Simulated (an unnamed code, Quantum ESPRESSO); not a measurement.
# Fe(100), 5 layers: capacitance across a vacuum gap, part 6 of 9

Wanted: the capacitance of Fe(100), 5 layers by the effective screening medium.

Quantum ESPRESSO 7.5; plane-wave DFT, PBE, GBRV ultrasoft pseudopotentials; geometry by the unnamed code with PAW datasets.

So far. Step 8 (SCF with pw.x: charge 0.0494 e): The electrode's potential over the Fermi level goes from 5.722 to 7.652 eV, the far face's from 3.860 to 3.868 eV. Step 8 (SCF with pw.x: charge 0.0494 e): Gauss's law asks for a slope of 180.95 q/A = 1.085 eV/Å in the gap; the run gives 1.089.

**10. Ground state: constant Fermi level -4.0 eV**

GC-SCF turns the question round: the Fermi level is set (gcscf_mu, against the electrode) and the charge is found.

Input file mu0.in:

```
&control
  prefix = 'mu0'
  outdir = './out'
  pseudo_dir = './pseudo'
  calculation = 'scf'
  tprnfor = .true.
/
&system
  ibrav = 0
  nat = 5
  ntyp = 1
  ecutwfc = 40
  ecutrho = 200
  occupations = 'smearing'
  smearing = 'mv'
  degauss = 0.02
  assume_isolated = 'esm'
  esm_bc = 'bc3'
  lgcscf = .true.
  gcscf_mu = -4.0
  nspin = 2
  starting_magnetization(1) = 0.42
  gcscf_conv_thr = 0.001
/
&electrons
  conv_thr = 1e-09
  mixing_beta = 0.2
  electron_maxstep = 160
  mixing_mode = 'TF'
  diagonalization = 'rmm-davidson'
  diago_rmm_conv = .false.
  diago_full_acc = .true.
/
ATOMIC_SPECIES
  Fe  55.8450  fe_pbe_v1.5.uspp.F.UPF
CELL_PARAMETERS angstrom
  2.87000000000000 0.00000000000000 0.00000000000000
  0.00000000000000 2.87000000000000 0.00000000000000
  0.00000000000000 0.00000000000000 20.74000000000000
ATOMIC_POSITIONS crystal
  Fe  0.000000000000 0.000000000000 -0.015867203850
  Fe  0.500000000000 0.500000000000 0.053322767150
  Fe  0.000000000000 0.000000000000 0.122512738250
  Fe  0.500000000000 0.500000000000 0.191857729732
  Fe  -0.000000000000 0.000000000000 0.256947242423
K_POINTS automatic
  8 8 1 0 0 0
```

The run is started by

```bash
> OMP_NUM_THREADS=1 mpirun -n 4 pw.x -nk 4 -in mu0.in > mu0.out
```

What it wrote:

```text
[banner, memory and clock lines left out]
Program PWSCF v.7.5 starts
[citation notice left out]

[...]
Message from routine iosys:
[...]
Message from routine setup:
[...]
bravais-lattice index     =            0
     lattice parameter (alat)  =       5.4235  a.u.
     unit-cell volume          =    1152.8403 (a.u.)^3
     number of atoms/cell      =            5
     number of atomic types    =            1
     number of electrons       =        80.00
     number of Kohn-Sham states=           48
     kinetic-energy cutoff     =      40.0000  Ry
     charge density cutoff     =     200.0000  Ry
     scf convergence threshold =      1.0E-09
     mixing beta               =       0.2000
     number of iterations used =            8  TF        mixing
     Exchange-correlation=  SLA  PW   PBX  PBC
                           (   1   4   3   4   0   0   0)

     Effective Screening Medium Method
     Boundary Conditions: Vacuum-Slab-Metal
     total charge in unit cell        =   0.0000
     grid points for fit at edges     =        4

     >>>>> Grand-Canonical SCF is activated <<<<<
     Initial Total Charge  =     0.000000 e
     Target Fermi Energy   =    -4.000000 eV
     Thr. of Fermi Energy  =     0.001000 eV
     Wave-shift of Kerker  =     0.400000 bohr^-1
     Wave-shift of Hartree =     1.500000 bohr^-1
     Mixing Rate of Fermi  =     0.050000

[...]
PseudoPot. # 1 for Fe read from file:
     ./pseudo/fe_pbe_v1.5.uspp.F.UPF
     Pseudo is Ultrasoft + core correction, Zval = 16.0
     Generated by new atomic code, or converted to UPF format
     Using radial grid of  861 points,  6 beta functions with:
                l(1) =   0
                l(2) =   0
                l(3) =   1
                l(4) =   1
                l(5) =   2
                l(6) =   2
     Q(r) pseudized with  8 coefficients,  rinner =    1.000   1.000   1.000
                                                       1.000   1.000

     atomic species   valence    mass     pseudopotential
     Fe               16.00    55.84500     Fe( 1.00)

     Starting magnetic structure
     atomic species   magnetization
     Fe              0.420

      8 Sym. Ops. (no inversion) found

[...]
number of k points=    15  Marzari-Vanderbilt smearing, width (Ry)=  0.0200
[...]
Dense  grid:    55129 G-vectors     FFT dimensions: (  25,  25, 180)

     Smooth grid:    39449 G-vectors     FFT dimensions: (  24,  24, 160)

     Check: negative core charge=   -0.000033
     Generating pointlists ...
     new r_m :   0.3503 (alat units)  1.9000 (a.u.) for type    1

     Initial potential from superposition of free atoms

     starting charge      75.0000, renormalised to      80.0000

     negative rho (up, down):  3.302E-04 1.349E-04
     Starting wfcs are   65 randomized atomic wfcs

     Self-consistent Calculation

     iteration #  1     ecut=    40.00 Ry     beta= 0.20
     Davidson diagonalization with overlap
     ethr =  1.00E-05,  avg # of iterations = 80.5

     negative rho (up, down):  2.615E-02 0.000E+00

     total energy              =   -1250.68115453 Ry
     estimated scf accuracy    <       9.92390717 Ry

     total charge of GC-SCF    =       0.01218893 e
     the Fermi energy          =       0.45552471 eV
                        (error :       4.45552471 eV)

     total magnetization       =    16.00 Bohr mag/cell
     absolute magnetization    =    16.72 Bohr mag/cell

     iteration #  2     ecut=    40.00 Ry     beta= 0.20
[...]
negative rho (up, down):  2.048E-02 0.000E+00

[...]
total energy              =   -1250.74421205 Ry
     estimated scf accuracy    <       2.76619548 Ry

     total charge of GC-SCF    =       0.01427760 e
     the Fermi energy          =      -3.47169838 eV
                        (error :       0.52830162 eV)

     total magnetization       =    15.78 Bohr mag/cell
     absolute magnetization    =    16.34 Bohr mag/cell

     iteration #  3     ecut=    40.00 Ry     beta= 0.20
     RMM-DIIS diagonalization
[...]
negative rho (up, down):  1.780E-02 0.000E+00

[...]
total energy              =   -1251.24242898 Ry
     estimated scf accuracy    <       0.78864405 Ry

     total charge of GC-SCF    =       0.01189995 e
     the Fermi energy          =      -5.07580269 eV
                        (error :       1.07580269 eV)

     total magnetization       =    15.00 Bohr mag/cell
     absolute magnetization    =    15.50 Bohr mag/cell

     iteration #  4     ecut=    40.00 Ry     beta= 0.20
     RMM-DIIS diagonalization
[...]
negative rho (up, down):  7.196E-03 2.604E-07

[...]
total energy              =   -1251.43139955 Ry
     estimated scf accuracy    <       0.41742604 Ry

     total charge of GC-SCF    =       0.00292585 e
     the Fermi energy          =      -5.11991046 eV
                        (error :       1.11991046 eV)

     total magnetization       =    15.04 Bohr mag/cell
     absolute magnetization    =    15.58 Bohr mag/cell

     iteration #  5     ecut=    40.00 Ry     beta= 0.20
[...]
negative rho (up, down):  6.125E-04 7.233E-04

[...]
total energy              =   -1251.50364302 Ry
     estimated scf accuracy    <       0.20684633 Ry

     total charge of GC-SCF    =      -0.00319687 e
     the Fermi energy          =      -3.93754730 eV
                        (error :       0.06245270 eV)

     total magnetization       =    14.34 Bohr mag/cell
     absolute magnetization    =    15.02 Bohr mag/cell

     iteration #  6     ecut=    40.00 Ry     beta= 0.20
     RMM-DIIS diagonalization
[...]
negative rho (up, down):  3.810E-04 9.173E-04

[...]
total energy              =   -1251.53914818 Ry
     estimated scf accuracy    <       0.05760539 Ry

     total charge of GC-SCF    =      -0.00119214 e
     the Fermi energy          =      -3.47286092 eV
                        (error :       0.52713908 eV)

     total magnetization       =    13.77 Bohr mag/cell
     absolute magnetization    =    14.47 Bohr mag/cell

[...]
iteration # 35     ecut=    40.00 Ry     beta= 0.20
[...]
negative rho (up, down):  2.941E-04 6.646E-04

[...]
total energy              =   -1251.55094609 Ry
     estimated scf accuracy    <          3.8E-09 Ry

     total charge of GC-SCF    =       0.00175635 e
     the Fermi energy          =      -3.99977640 eV
                        (error :       0.00022360 eV)

     total magnetization       =    13.61 Bohr mag/cell
     absolute magnetization    =    14.23 Bohr mag/cell

     iteration # 36     ecut=    40.00 Ry     beta= 0.20
     RMM-DIIS diagonalization
[...]
negative rho (up, down):  3.004E-04 6.723E-04

[...]
total energy              =   -1251.55085946 Ry
     estimated scf accuracy    <          1.7E-09 Ry

     total charge of GC-SCF    =       0.00176190 e
     the Fermi energy          =      -3.99985797 eV
                        (error :       0.00014203 eV)

     total magnetization       =    13.61 Bohr mag/cell
     absolute magnetization    =    14.23 Bohr mag/cell

     iteration # 37     ecut=    40.00 Ry     beta= 0.20
     RMM-DIIS diagonalization
[...]
negative rho (up, down):  3.056E-04 6.786E-04

[...]
total energy              =   -1251.55081945 Ry
     estimated scf accuracy    <          1.2E-09 Ry

     total charge of GC-SCF    =       0.00176713 e
     the Fermi energy          =      -3.99991601 eV
                        (error :       0.00008399 eV)

     total magnetization       =    13.61 Bohr mag/cell
     absolute magnetization    =    14.23 Bohr mag/cell

     iteration # 38     ecut=    40.00 Ry     beta= 0.20
     RMM-DIIS diagonalization
[...]
negative rho (up, down):  3.314E-04 7.050E-04

     Magnetic moment per site  (integrated on atomic sphere of radius R)
     atom   1 (R=0.350)  charge= 14.1627  magn=  3.0001
     atom   2 (R=0.350)  charge= 14.3216  magn=  2.4779
     atom   3 (R=0.350)  charge= 14.3105  magn=  2.6190
     atom   4 (R=0.350)  charge= 14.3519  magn=  2.4199
     atom   5 (R=0.350)  charge= 14.1928  magn=  2.9746

[...]
End of self-consistent calculation

 ------ SPIN UP ------------

          k = 0.0000 0.0000 0.0000 (  4959 PWs)   bands (ev):

   -92.8997 -92.8510 -92.2968 -92.1228 -92.0566 -59.0631 -59.0496 -58.8543
   -58.8543 -58.7947 -58.7947 -58.3703 -58.3330 -58.3330 -58.1399 -58.1399
   -58.1189 -58.0707 -58.0707 -58.0323 -11.9509 -10.4790  -8.7604  -8.6729
    -8.6057  -8.2725  -8.1736  -7.2818  -6.6435  -6.6435  -6.6101  -6.6101
    -6.4832  -6.2986  -6.2986  -6.2364  -6.2115  -6.0866  -5.9689  -5.6678
    -5.4622  -5.4622  -5.4583  -4.9796  -4.8689  -4.5784  -4.5784  -4.3594

          k = 0.0000 0.1250 0.0000 (  4965 PWs)   bands (ev):

   -92.8990 -92.8502 -92.2950 -92.1230 -92.0568 -59.0631 -59.0501 -58.8626
   -58.8528 -58.8032 -58.7927 -58.3737 -58.3444 -58.3276 -58.1451 -58.1416
   -58.1173 -58.0749 -58.0731 -58.0299 -11.6480 -10.2182  -8.6205  -8.5675
    -8.4667  -8.2390  -8.0233  -7.2624  -6.8148  -6.7405  -6.7195  -6.7020
    -6.6093  -6.5569  -6.4456  -5.9946  -5.9783  -5.9525  -5.8996  -5.7051
    -5.4978  -5.4143  -5.1486  -5.0198  -5.0139  -4.7996  -4.4350  -4.3795

[...]
the Fermi energy is    -3.9999 ev

!    total energy              =   -1251.55087319 Ry
     estimated scf accuracy    <          8.0E-10 Ry

!    total charge of GC-SCF    =       0.00178648 e
     smearing contrib. (-TS)   =       0.00179212 Ry
     internal energy E=F+TS    =   -1251.55266531 Ry

     The total energy is F=E-TS. E is the sum of the following terms:
     one-electron contribution =  -69565.89515100 Ry
     hartree contribution      =   34765.46470195 Ry
     xc contribution           =    -146.03430688 Ry
     ewald contribution        =   33694.91261583 Ry
     pot.stat. contrib. (-muN) =      -0.00052522 Ry

     total magnetization       =    13.61 Bohr mag/cell
     absolute magnetization    =    14.23 Bohr mag/cell

     convergence has been achieved in  38 iterations

     negative rho (up, down):  3.314E-04 7.050E-04

     Forces acting on atoms (cartesian axes, Ry/au):

     atom    1 type  1   force =     0.00000000    0.00000000    0.01699622
     atom    2 type  1   force =     0.00000000    0.00000000   -0.01799897
     atom    3 type  1   force =     0.00000000    0.00000000   -0.00334780
     atom    4 type  1   force =     0.00000000    0.00000000    0.00303821
     atom    5 type  1   force =     0.00000000    0.00000000    0.00108541

     Total force =     0.025188     Total SCF correction =     0.000375

[...]
```

This step gave:

* Fermi energy: -4.000 eV
* magnetization: 13.61 μB
* absolute magnetization: 14.23 μB
* charge found by GC-SCF: 0.001786 e
* site moments: 3.000, 2.478, 2.619, 2.420, 2.975 μB
* vacuum line at the lower end of the cell, over the Fermi level: 3.863 eV
* slope of the potential above: 0.04163 eV/Å
* vacuum line at the upper end of the cell, over the Fermi level: 4.001 eV

The potential energy, planar mean oscillates, so the rows of the table below give means over windows of 1.39 Å about each position, cut where the curve ends. Its maxima inside the range that stand out by 2 % of the span (Å: eV): 0.3: -5.72, 1.8: -5.53, 3.2: -5.53, 4.6: -7.13. Its minima: -0.3: -16.9, 1.1: -16.7, 2.5: -16.8, 4.0: -16.8, 5.3: -17.0.

Electrostatic potential energy of an electron; zero at the Fermi level. Potential energy, planar mean against z; means over each step:

```tsv
z (Å)	potential energy, planar mean (eV)
-9.67	3.86
-8.28	3.86
-6.89	3.86
-5.50	3.86
-4.11	3.85
-2.72	3.68
-1.33	-0.786
0.06	-11.2
1.45	-11.2
2.84	-11.2
4.23	-11.9
5.62	-9.61
7.01	2.98
8.40	3.89
9.79	3.97
```

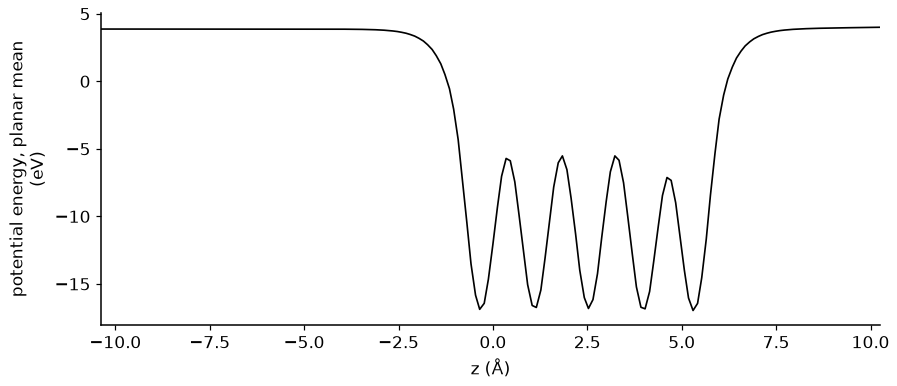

Potential energy, planar mean, plotted against z.

Gauss's law asks for a slope of 180.95 q/A = 0.039 eV/Å in the gap; the run gives 0.042.

(Part 6 of 9 ends here.)

[Logs are printed without paths, hosts, clocks, repeated set-up lines and the standing remarks that a program may print on its own settings, such as how far it seeks lower states.]

[Hosts, paths, dates, database ids (printed as entryN), source tags and the programs' standing remarks are cut or masked in the printed files.]

[Maps of the electrostatic potential energy from the unnamed code leave out the sawtooth potential of an applied field or a dipole correction, so their vacuum need not be flat; planar profiles and work functions include it.]
